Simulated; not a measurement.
**WH4ClOF: molecular dynamics (part 1 of 5)**

- system: WH4ClOF
- method: RKS PBE/def2-SVP

It belongs to a series of runs on one base structure; here: dynamics from the start.

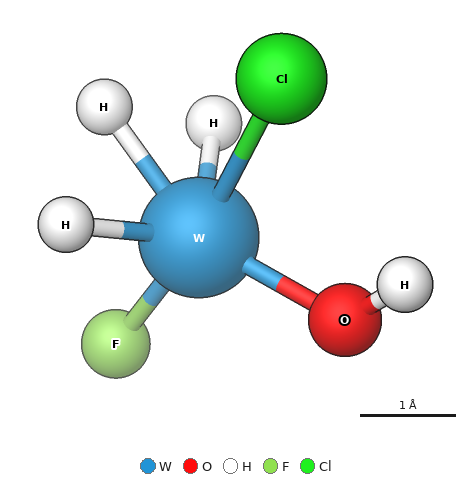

Figure 1. The starting structure (ball-and-stick view, seen at a tilt). Sticks mark near contacts.

**Input file**
```yaml
crystal:
  periodic: [false, false, false]
  atoms:
    - { symbol: W, position_ang: [-0.085101, 0.28409, 0.237365] }
    - { symbol: O, position_ang: [-0.414519, 0.003563, 2.086668] }
    - { symbol: H, position_ang: [-0.526519, -0.863214, 2.531084] }
    - { symbol: H, position_ang: [1.455949, 0.007239, -0.403308] }
    - { symbol: F, position_ang: [0.054552, 2.101206, -0.113363] }
    - { symbol: H, position_ang: [-1.341421, 0.125899, -0.88479] }
    - { symbol: Cl, position_ang: [-0.20399, -2.104525, 0.35071] }
    - { symbol: H, position_ang: [0.151548, -0.375658, -1.307267] }
basis:
  gaussian: { orbitals: def2-SVP }
hamiltonian:
  xc: pbe
md:
  timestep: 0.25
  n_steps: 150
  ensemble: nvt_langevin
  temperature: 500.0
  initial_velocities: maxwell_boltzmann
  seed: 184081
  friction: 0.001
```

Run on 1 thread of Arm Neoverse V1, 24 GiB of memory available, shared host.

Command:
```bash
dft run input.yaml --threads 1 --pin off --max-ram 2048MiB --backend cpu --events-out ev --progress --plain --runs-dir out
```

**What the program printed**
```
Engine: dft, aarch64-unknown-linux-gnu
Functional definition: PBE
  parameter kappa = 0.804
  parameter beta = 0.06672455060314922
  exchange = pbe_x(kappa = kappa, mu = beta*pi^2/3)
  correlation = pbe_c(beta = beta)
1025 factors; their error is unknown
mean field evaluation 1: about -19156.0406 eV, gradient 6.2e1 eV
mean field evaluation 2: about -19028.6741 eV, gradient 2.1e2 eV
mean field evaluation 4: about -19161.7663 eV, gradient 2.7e1 eV
mean field evaluation 8: about -19163.1741 eV, gradient 5.6e-1 eV
mean field evaluation 16: about -19163.1165 eV, gradient 4.9e-4 eV
mean field -19163.11652834 eV, -704.2315431896 hartree, gradient 3.0e-5 eV, S^2 0.000000; 0 other end points of the search recorded, 0 dependent functions left out
the calculation of the forces begins
reference -19163.11658957 eV, -704.2315454399 hartree; 26, 26 occupied and 72, 72 virtual orbitals, 1025 factors
md step     0: t =     0.00 fs  T =   437.5 K  F+E_penalty+E_count = -19163.11652834 eV  E_kin = 0.452410 eV  (31 SCF iters)
these checks for a lower state are left out or cut short: starts, cluster_reference, orbital_swaps, neighbouring_geometries, increment
1025 factors; their error is unknown
mean field -19163.11525859 eV, -704.2314965272 hartree, gradient 8.6e-6 eV, S^2 0.000000; 0 other end points of the search recorded, 0 dependent functions left out
the calculation of the forces begins
reference -19163.11531986 eV, -704.2314987787 hartree; 26, 26 occupied and 72, 72 virtual orbitals, 1025 factors
md step     1: t =     0.25 fs  T =   435.6 K  F+E_penalty+E_count = -19163.11525859 eV  E_kin = 0.450443 eV  (33 SCF iters)
[... from here on the SCF iterations and repeated set-up lines of each step are left out, up to the last step ...]
md step     2: t =     0.50 fs  T =   434.2 K  F+E_penalty+E_count = -19163.11138501 eV  E_kin = 0.448953 eV  (33 SCF iters)
md step     3: t =     0.75 fs  T =   431.0 K  F+E_penalty+E_count = -19163.10518458 eV  E_kin = 0.445699 eV  (33 SCF iters)
md step     4: t =     1.00 fs  T =   422.7 K  F+E_penalty+E_count = -19163.09705033 eV  E_kin = 0.437151 eV  (33 SCF iters)
md step     5: t =     1.25 fs  T =   409.2 K  F+E_penalty+E_count = -19163.08773439 eV  E_kin = 0.423171 eV  (33 SCF iters)
md step     6: t =     1.50 fs  T =   404.8 K  F+E_penalty+E_count = -19163.07797135 eV  E_kin = 0.418595 eV  (33 SCF iters)
md step     7: t =     1.75 fs  T =   404.2 K  F+E_penalty+E_count = -19163.06823630 eV  E_kin = 0.418004 eV  (33 SCF iters)
md step     8: t =     2.00 fs  T =   395.8 K  F+E_penalty+E_count = -19163.05931052 eV  E_kin = 0.409246 eV  (33 SCF iters)
md step     9: t =     2.25 fs  T =   391.1 K  F+E_penalty+E_count = -19163.05193419 eV  E_kin = 0.404448 eV  (33 SCF iters)
md step    10: t =     2.50 fs  T =   394.2 K  F+E_penalty+E_count = -19163.04646503 eV  E_kin = 0.407629 eV  (33 SCF iters)
md step    11: t =     2.75 fs  T =   388.3 K  F+E_penalty+E_count = -19163.04273874 eV  E_kin = 0.401567 eV  (33 SCF iters)
md step    12: t =     3.00 fs  T =   385.4 K  F+E_penalty+E_count = -19163.04020483 eV  E_kin = 0.398535 eV  (33 SCF iters)
md step    13: t =     3.25 fs  T =   390.7 K  F+E_penalty+E_count = -19163.03820746 eV  E_kin = 0.404063 eV  (35 SCF iters)
md step    14: t =     3.50 fs  T =   383.2 K  F+E_penalty+E_count = -19163.03600244 eV  E_kin = 0.396307 eV  (34 SCF iters)
md step    15: t =     3.75 fs  T =   377.4 K  F+E_penalty+E_count = -19163.03330312 eV  E_kin = 0.390277 eV  (35 SCF iters)
md step    16: t =     4.00 fs  T =   374.1 K  F+E_penalty+E_count = -19163.02984202 eV  E_kin = 0.386877 eV  (34 SCF iters)
md step    17: t =     4.25 fs  T =   370.4 K  F+E_penalty+E_count = -19163.02525853 eV  E_kin = 0.382994 eV  (34 SCF iters)
md step    18: t =     4.50 fs  T =   364.9 K  F+E_penalty+E_count = -19163.01957308 eV  E_kin = 0.377327 eV  (33 SCF iters)
md step    19: t =     4.75 fs  T =   354.9 K  F+E_penalty+E_count = -19163.01312383 eV  E_kin = 0.366989 eV  (33 SCF iters)
md step    20: t =     5.00 fs  T =   349.9 K  F+E_penalty+E_count = -19163.00632383 eV  E_kin = 0.361794 eV  (33 SCF iters)
md step    21: t =     5.25 fs  T =   341.8 K  F+E_penalty+E_count = -19162.99952762 eV  E_kin = 0.353432 eV  (33 SCF iters)
md step    22: t =     5.50 fs  T =   335.9 K  F+E_penalty+E_count = -19162.99316398 eV  E_kin = 0.347341 eV  (33 SCF iters)
md step    23: t =     5.75 fs  T =   330.9 K  F+E_penalty+E_count = -19162.98754163 eV  E_kin = 0.342216 eV  (33 SCF iters)
md step    24: t =     6.00 fs  T =   318.3 K  F+E_penalty+E_count = -19162.98283064 eV  E_kin = 0.329143 eV  (33 SCF iters)
md step    25: t =     6.25 fs  T =   315.3 K  F+E_penalty+E_count = -19162.97920060 eV  E_kin = 0.326003 eV  (33 SCF iters)
md step    26: t =     6.50 fs  T =   310.6 K  F+E_penalty+E_count = -19162.97666060 eV  E_kin = 0.321224 eV  (33 SCF iters)
md step    27: t =     6.75 fs  T =   313.9 K  F+E_penalty+E_count = -19162.97514314 eV  E_kin = 0.324585 eV  (33 SCF iters)
md step    28: t =     7.00 fs  T =   306.0 K  F+E_penalty+E_count = -19162.97429106 eV  E_kin = 0.316412 eV  (33 SCF iters)
md step    29: t =     7.25 fs  T =   310.6 K  F+E_penalty+E_count = -19162.97371138 eV  E_kin = 0.321142 eV  (34 SCF iters)
md step    30: t =     7.50 fs  T =   308.1 K  F+E_penalty+E_count = -19162.97304288 eV  E_kin = 0.318650 eV  (34 SCF iters)
md step    31: t =     7.75 fs  T =   307.6 K  F+E_penalty+E_count = -19162.97210253 eV  E_kin = 0.318125 eV  (34 SCF iters)
md step    32: t =     8.00 fs  T =   304.7 K  F+E_penalty+E_count = -19162.97046269 eV  E_kin = 0.315116 eV  (34 SCF iters)
md step    33: t =     8.25 fs  T =   296.8 K  F+E_penalty+E_count = -19162.96770364 eV  E_kin = 0.306932 eV  (34 SCF iters)
md step    34: t =     8.50 fs  T =   288.2 K  F+E_penalty+E_count = -19162.96350708 eV  E_kin = 0.297995 eV  (34 SCF iters)
md step    35: t =     8.75 fs  T =   287.5 K  F+E_penalty+E_count = -19162.95754615 eV  E_kin = 0.297246 eV  (34 SCF iters)
md step    36: t =     9.00 fs  T =   279.4 K  F+E_penalty+E_count = -19162.94966003 eV  E_kin = 0.288903 eV  (34 SCF iters)
md step    37: t =     9.25 fs  T =   271.1 K  F+E_penalty+E_count = -19162.93973517 eV  E_kin = 0.280289 eV  (34 SCF iters)
md step    38: t =     9.50 fs  T =   252.0 K  F+E_penalty+E_count = -19162.92805059 eV  E_kin = 0.260629 eV  (32 SCF iters)
md step    39: t =     9.75 fs  T =   240.0 K  F+E_penalty+E_count = -19162.91514312 eV  E_kin = 0.248187 eV  (34 SCF iters)
md step    40: t =    10.00 fs  T =   229.1 K  F+E_penalty+E_count = -19162.90162098 eV  E_kin = 0.236872 eV  (34 SCF iters)
md step    41: t =    10.25 fs  T =   214.2 K  F+E_penalty+E_count = -19162.88831453 eV  E_kin = 0.221457 eV  (34 SCF iters)
md step    42: t =    10.50 fs  T =   202.4 K  F+E_penalty+E_count = -19162.87591660 eV  E_kin = 0.209327 eV  (34 SCF iters)
md step    43: t =    10.75 fs  T =   191.8 K  F+E_penalty+E_count = -19162.86499672 eV  E_kin = 0.198380 eV  (33 SCF iters)
md step    44: t =    11.00 fs  T =   180.0 K  F+E_penalty+E_count = -19162.85615869 eV  E_kin = 0.186091 eV  (33 SCF iters)
md step    45: t =    11.25 fs  T =   171.3 K  F+E_penalty+E_count = -19162.84987625 eV  E_kin = 0.177180 eV  (33 SCF iters)
md step    46: t =    11.50 fs  T =   168.6 K  F+E_penalty+E_count = -19162.84594693 eV  E_kin = 0.174386 eV  (34 SCF iters)
md step    47: t =    11.75 fs  T =   167.6 K  F+E_penalty+E_count = -19162.84409314 eV  E_kin = 0.173353 eV  (34 SCF iters)
md step    48: t =    12.00 fs  T =   168.4 K  F+E_penalty+E_count = -19162.84412224 eV  E_kin = 0.174173 eV  (34 SCF iters)
md step    49: t =    12.25 fs  T =   166.7 K  F+E_penalty+E_count = -19162.84561207 eV  E_kin = 0.172332 eV  (34 SCF iters)
md step    50: t =    12.50 fs  T =   169.5 K  F+E_penalty+E_count = -19162.84791358 eV  E_kin = 0.175310 eV  (34 SCF iters)
md step    51: t =    12.75 fs  T =   177.0 K  F+E_penalty+E_count = -19162.85051608 eV  E_kin = 0.183067 eV  (34 SCF iters)
md step    52: t =    13.00 fs  T =   177.5 K  F+E_penalty+E_count = -19162.85311495 eV  E_kin = 0.183593 eV  (34 SCF iters)
md step    53: t =    13.25 fs  T =   178.8 K  F+E_penalty+E_count = -19162.85531173 eV  E_kin = 0.184884 eV  (34 SCF iters)
md step    54: t =    13.50 fs  T =   181.2 K  F+E_penalty+E_count = -19162.85690071 eV  E_kin = 0.187364 eV  (34 SCF iters)
md step    55: t =    13.75 fs  T =   188.1 K  F+E_penalty+E_count = -19162.85778014 eV  E_kin = 0.194534 eV  (34 SCF iters)
md step    56: t =    14.00 fs  T =   186.6 K  F+E_penalty+E_count = -19162.85793419 eV  E_kin = 0.192950 eV  (34 SCF iters)
md step    57: t =    14.25 fs  T =   184.8 K  F+E_penalty+E_count = -19162.85767725 eV  E_kin = 0.191142 eV  (32 SCF iters)
md step    58: t =    14.50 fs  T =   184.7 K  F+E_penalty+E_count = -19162.85737737 eV  E_kin = 0.191045 eV  (34 SCF iters)
md step    59: t =    14.75 fs  T =   184.7 K  F+E_penalty+E_count = -19162.85730430 eV  E_kin = 0.190962 eV  (34 SCF iters)
md step    60: t =    15.00 fs  T =   178.4 K  F+E_penalty+E_count = -19162.85765597 eV  E_kin = 0.184478 eV  (34 SCF iters)
md step    61: t =    15.25 fs  T =   173.2 K  F+E_penalty+E_count = -19162.85877050 eV  E_kin = 0.179122 eV  (34 SCF iters)
md step    62: t =    15.50 fs  T =   176.0 K  F+E_penalty+E_count = -19162.86087286 eV  E_kin = 0.182022 eV  (34 SCF iters)
md step    63: t =    15.75 fs  T =   175.8 K  F+E_penalty+E_count = -19162.86380581 eV  E_kin = 0.181810 eV  (33 SCF iters)
md step    64: t =    16.00 fs  T =   178.9 K  F+E_penalty+E_count = -19162.86740020 eV  E_kin = 0.185042 eV  (33 SCF iters)
md step    65: t =    16.25 fs  T =   184.6 K  F+E_penalty+E_count = -19162.87145172 eV  E_kin = 0.190922 eV  (33 SCF iters)
md step    66: t =    16.50 fs  T =   192.8 K  F+E_penalty+E_count = -19162.87562806 eV  E_kin = 0.199351 eV  (33 SCF iters)
md step    67: t =    16.75 fs  T =   196.1 K  F+E_penalty+E_count = -19162.87944814 eV  E_kin = 0.202789 eV  (33 SCF iters)
md step    68: t =    17.00 fs  T =   200.1 K  F+E_penalty+E_count = -19162.88257435 eV  E_kin = 0.206870 eV  (33 SCF iters)
md step    69: t =    17.25 fs  T =   204.6 K  F+E_penalty+E_count = -19162.88461043 eV  E_kin = 0.211589 eV  (33 SCF iters)
md step    70: t =    17.50 fs  T =   199.7 K  F+E_penalty+E_count = -19162.88502414 eV  E_kin = 0.206484 eV  (33 SCF iters)
md step    71: t =    17.75 fs  T =   202.0 K  F+E_penalty+E_count = -19162.88356444 eV  E_kin = 0.208894 eV  (33 SCF iters)
md step    72: t =    18.00 fs  T =   200.0 K  F+E_penalty+E_count = -19162.88026196 eV  E_kin = 0.206867 eV  (33 SCF iters)
md step    73: t =    18.25 fs  T =   198.8 K  F+E_penalty+E_count = -19162.87522300 eV  E_kin = 0.205604 eV  (33 SCF iters)
md step    74: t =    18.50 fs  T =   190.6 K  F+E_penalty+E_count = -19162.86850664 eV  E_kin = 0.197046 eV  (33 SCF iters)
md step    75: t =    18.75 fs  T =   180.7 K  F+E_penalty+E_count = -19162.86044676 eV  E_kin = 0.186903 eV  (33 SCF iters)
md step    76: t =    19.00 fs  T =   166.8 K  F+E_penalty+E_count = -19162.85168261 eV  E_kin = 0.172519 eV  (33 SCF iters)
md step    77: t =    19.25 fs  T =   156.9 K  F+E_penalty+E_count = -19162.84297495 eV  E_kin = 0.162235 eV  (33 SCF iters)
md step    78: t =    19.50 fs  T =   150.2 K  F+E_penalty+E_count = -19162.83486482 eV  E_kin = 0.155347 eV  (33 SCF iters)
md step    79: t =    19.75 fs  T =   150.1 K  F+E_penalty+E_count = -19162.82801660 eV  E_kin = 0.155166 eV  (33 SCF iters)
md step    80: t =    20.00 fs  T =   150.0 K  F+E_penalty+E_count = -19162.82293388 eV  E_kin = 0.155066 eV  (33 SCF iters)
md step    81: t =    20.25 fs  T =   149.6 K  F+E_penalty+E_count = -19162.81992700 eV  E_kin = 0.154725 eV  (33 SCF iters)
md step    82: t =    20.50 fs  T =   146.9 K  F+E_penalty+E_count = -19162.81913485 eV  E_kin = 0.151920 eV  (33 SCF iters)
md step    83: t =    20.75 fs  T =   149.7 K  F+E_penalty+E_count = -19162.82052186 eV  E_kin = 0.154853 eV  (35 SCF iters)
md step    84: t =    21.00 fs  T =   152.1 K  F+E_penalty+E_count = -19162.82399040 eV  E_kin = 0.157254 eV  (35 SCF iters)
md step    85: t =    21.25 fs  T =   157.3 K  F+E_penalty+E_count = -19162.82921090 eV  E_kin = 0.162664 eV  (35 SCF iters)
md step    86: t =    21.50 fs  T =   162.0 K  F+E_penalty+E_count = -19162.83564104 eV  E_kin = 0.167557 eV  (35 SCF iters)
md step    87: t =    21.75 fs  T =   168.7 K  F+E_penalty+E_count = -19162.84253615 eV  E_kin = 0.174450 eV  (35 SCF iters)
md step    88: t =    22.00 fs  T =   176.0 K  F+E_penalty+E_count = -19162.84925029 eV  E_kin = 0.182001 eV  (35 SCF iters)
md step    89: t =    22.25 fs  T =   180.9 K  F+E_penalty+E_count = -19162.85538198 eV  E_kin = 0.187091 eV  (35 SCF iters)
md step    90: t =    22.50 fs  T =   180.5 K  F+E_penalty+E_count = -19162.86058484 eV  E_kin = 0.186685 eV  (34 SCF iters)
md step    91: t =    22.75 fs  T =   184.0 K  F+E_penalty+E_count = -19162.86463996 eV  E_kin = 0.190252 eV  (34 SCF iters)
md step    92: t =    23.00 fs  T =   189.7 K  F+E_penalty+E_count = -19162.86757063 eV  E_kin = 0.196193 eV  (34 SCF iters)
md step    93: t =    23.25 fs  T =   192.6 K  F+E_penalty+E_count = -19162.86929275 eV  E_kin = 0.199173 eV  (34 SCF iters)
md step    94: t =    23.50 fs  T =   191.2 K  F+E_penalty+E_count = -19162.86982504 eV  E_kin = 0.197726 eV  (35 SCF iters)
md step    95: t =    23.75 fs  T =   194.1 K  F+E_penalty+E_count = -19162.86951348 eV  E_kin = 0.200749 eV  (34 SCF iters)
md step    96: t =    24.00 fs  T =   192.9 K  F+E_penalty+E_count = -19162.86863122 eV  E_kin = 0.199478 eV  (34 SCF iters)
md step    97: t =    24.25 fs  T =   193.9 K  F+E_penalty+E_count = -19162.86744279 eV  E_kin = 0.200524 eV  (33 SCF iters)
md step    98: t =    24.50 fs  T =   188.9 K  F+E_penalty+E_count = -19162.86611470 eV  E_kin = 0.195368 eV  (33 SCF iters)
md step    99: t =    24.75 fs  T =   188.3 K  F+E_penalty+E_count = -19162.86469476 eV  E_kin = 0.194693 eV  (33 SCF iters)
md step   100: t =    25.00 fs  T =   185.6 K  F+E_penalty+E_count = -19162.86310315 eV  E_kin = 0.191967 eV  (33 SCF iters)
md step   101: t =    25.25 fs  T =   185.0 K  F+E_penalty+E_count = -19162.86137801 eV  E_kin = 0.191296 eV  (33 SCF iters)
md step   102: t =    25.50 fs  T =   183.6 K  F+E_penalty+E_count = -19162.85963491 eV  E_kin = 0.189870 eV  (33 SCF iters)
md step   103: t =    25.75 fs  T =   181.2 K  F+E_penalty+E_count = -19162.85781559 eV  E_kin = 0.187387 eV  (33 SCF iters)
md step   104: t =    26.00 fs  T =   179.3 K  F+E_penalty+E_count = -19162.85581876 eV  E_kin = 0.185422 eV  (33 SCF iters)
md step   105: t =    26.25 fs  T =   176.8 K  F+E_penalty+E_count = -19162.85349004 eV  E_kin = 0.182787 eV  (33 SCF iters)
md step   106: t =    26.50 fs  T =   175.1 K  F+E_penalty+E_count = -19162.85081868 eV  E_kin = 0.181116 eV  (33 SCF iters)
md step   107: t =    26.75 fs  T =   168.3 K  F+E_penalty+E_count = -19162.84780455 eV  E_kin = 0.174015 eV  (33 SCF iters)
md step   108: t =    27.00 fs  T =   160.8 K  F+E_penalty+E_count = -19162.84431933 eV  E_kin = 0.166306 eV  (33 SCF iters)
md step   109: t =    27.25 fs  T =   161.9 K  F+E_penalty+E_count = -19162.84028949 eV  E_kin = 0.167433 eV  (33 SCF iters)
md step   110: t =    27.50 fs  T =   154.0 K  F+E_penalty+E_count = -19162.83579477 eV  E_kin = 0.159237 eV  (34 SCF iters)
md step   111: t =    27.75 fs  T =   150.0 K  F+E_penalty+E_count = -19162.83099629 eV  E_kin = 0.155075 eV  (34 SCF iters)
md step   112: t =    28.00 fs  T =   149.0 K  F+E_penalty+E_count = -19162.82612975 eV  E_kin = 0.154051 eV  (34 SCF iters)
md step   113: t =    28.25 fs  T =   149.9 K  F+E_penalty+E_count = -19162.82169231 eV  E_kin = 0.154980 eV  (34 SCF iters)
md step   114: t =    28.50 fs  T =   144.1 K  F+E_penalty+E_count = -19162.81819148 eV  E_kin = 0.149013 eV  (33 SCF iters)
md step   115: t =    28.75 fs  T =   138.1 K  F+E_penalty+E_count = -19162.81598787 eV  E_kin = 0.142840 eV  (33 SCF iters)
md step   116: t =    29.00 fs  T =   141.7 K  F+E_penalty+E_count = -19162.81534101 eV  E_kin = 0.146486 eV  (34 SCF iters)
md step   117: t =    29.25 fs  T =   143.4 K  F+E_penalty+E_count = -19162.81633526 eV  E_kin = 0.148330 eV  (33 SCF iters)
md step   118: t =    29.50 fs  T =   148.6 K  F+E_penalty+E_count = -19162.81929014 eV  E_kin = 0.153619 eV  (33 SCF iters)
md step   119: t =    29.75 fs  T =   153.9 K  F+E_penalty+E_count = -19162.82439017 eV  E_kin = 0.159135 eV  (33 SCF iters)
md step   120: t =    30.00 fs  T =   162.5 K  F+E_penalty+E_count = -19162.83130876 eV  E_kin = 0.168013 eV  (34 SCF iters)
md step   121: t =    30.25 fs  T =   171.4 K  F+E_penalty+E_count = -19162.83943796 eV  E_kin = 0.177261 eV  (34 SCF iters)
md step   122: t =    30.50 fs  T =   182.7 K  F+E_penalty+E_count = -19162.84850950 eV  E_kin = 0.188929 eV  (34 SCF iters)
md step   123: t =    30.75 fs  T =   190.8 K  F+E_penalty+E_count = -19162.85825674 eV  E_kin = 0.197329 eV  (34 SCF iters)
md step   124: t =    31.00 fs  T =   203.3 K  F+E_penalty+E_count = -19162.86821463 eV  E_kin = 0.210273 eV  (34 SCF iters)
md step   125: t =    31.25 fs  T =   215.8 K  F+E_penalty+E_count = -19162.87797625 eV  E_kin = 0.223186 eV  (34 SCF iters)
md step   126: t =    31.50 fs  T =   224.2 K  F+E_penalty+E_count = -19162.88710108 eV  E_kin = 0.231857 eV  (34 SCF iters)
md step   127: t =    31.75 fs  T =   231.3 K  F+E_penalty+E_count = -19162.89522289 eV  E_kin = 0.239204 eV  (34 SCF iters)
md step   128: t =    32.00 fs  T =   241.8 K  F+E_penalty+E_count = -19162.90220281 eV  E_kin = 0.250056 eV  (34 SCF iters)
md step   129: t =    32.25 fs  T =   255.6 K  F+E_penalty+E_count = -19162.90801187 eV  E_kin = 0.264290 eV  (35 SCF iters)
md step   130: t =    32.50 fs  T =   259.3 K  F+E_penalty+E_count = -19162.91262919 eV  E_kin = 0.268169 eV  (35 SCF iters)
md step   131: t =    32.75 fs  T =   260.0 K  F+E_penalty+E_count = -19162.91599633 eV  E_kin = 0.268901 eV  (35 SCF iters)
md step   132: t =    33.00 fs  T =   258.4 K  F+E_penalty+E_count = -19162.91810991 eV  E_kin = 0.267161 eV  (34 SCF iters)
md step   133: t =    33.25 fs  T =   259.9 K  F+E_penalty+E_count = -19162.91907224 eV  E_kin = 0.268740 eV  (34 SCF iters)
md step   134: t =    33.50 fs  T =   262.6 K  F+E_penalty+E_count = -19162.91900735 eV  E_kin = 0.271518 eV  (34 SCF iters)
md step   135: t =    33.75 fs  T =   258.8 K  F+E_penalty+E_count = -19162.91801451 eV  E_kin = 0.267625 eV  (33 SCF iters)
md step   136: t =    34.00 fs  T =   263.7 K  F+E_penalty+E_count = -19162.91627271 eV  E_kin = 0.272677 eV  (33 SCF iters)
md step   137: t =    34.25 fs  T =   260.0 K  F+E_penalty+E_count = -19162.91388239 eV  E_kin = 0.268911 eV  (33 SCF iters)
md step   138: t =    34.50 fs  T =   262.3 K  F+E_penalty+E_count = -19162.91103315 eV  E_kin = 0.271211 eV  (33 SCF iters)
md step   139: t =    34.75 fs  T =   263.0 K  F+E_penalty+E_count = -19162.90808816 eV  E_kin = 0.272008 eV  (32 SCF iters)
md step   140: t =    35.00 fs  T =   257.5 K  F+E_penalty+E_count = -19162.90522772 eV  E_kin = 0.266318 eV  (33 SCF iters)
md step   141: t =    35.25 fs  T =   259.0 K  F+E_penalty+E_count = -19162.90236758 eV  E_kin = 0.267844 eV  (34 SCF iters)
md step   142: t =    35.50 fs  T =   253.8 K  F+E_penalty+E_count = -19162.89962034 eV  E_kin = 0.262468 eV  (35 SCF iters)
md step   143: t =    35.75 fs  T =   246.3 K  F+E_penalty+E_count = -19162.89729871 eV  E_kin = 0.254676 eV  (35 SCF iters)
md step   144: t =    36.00 fs  T =   242.4 K  F+E_penalty+E_count = -19162.89539059 eV  E_kin = 0.250623 eV  (34 SCF iters)
md step   145: t =    36.25 fs  T =   234.9 K  F+E_penalty+E_count = -19162.89397058 eV  E_kin = 0.242939 eV  (34 SCF iters)
md step   146: t =    36.50 fs  T =   234.8 K  F+E_penalty+E_count = -19162.89329899 eV  E_kin = 0.242828 eV  (34 SCF iters)
md step   147: t =    36.75 fs  T =   234.9 K  F+E_penalty+E_count = -19162.89327502 eV  E_kin = 0.242894 eV  (34 SCF iters)
md step   148: t =    37.00 fs  T =   233.8 K  F+E_penalty+E_count = -19162.89398890 eV  E_kin = 0.241735 eV  (34 SCF iters)
```

Cost: the PBE/def2-SVP dynamics run behind this (8 atoms in its input) took 10 min of wall time on one thread of Arm Neoverse V1. The machine was shared with other jobs. The program was a development build.
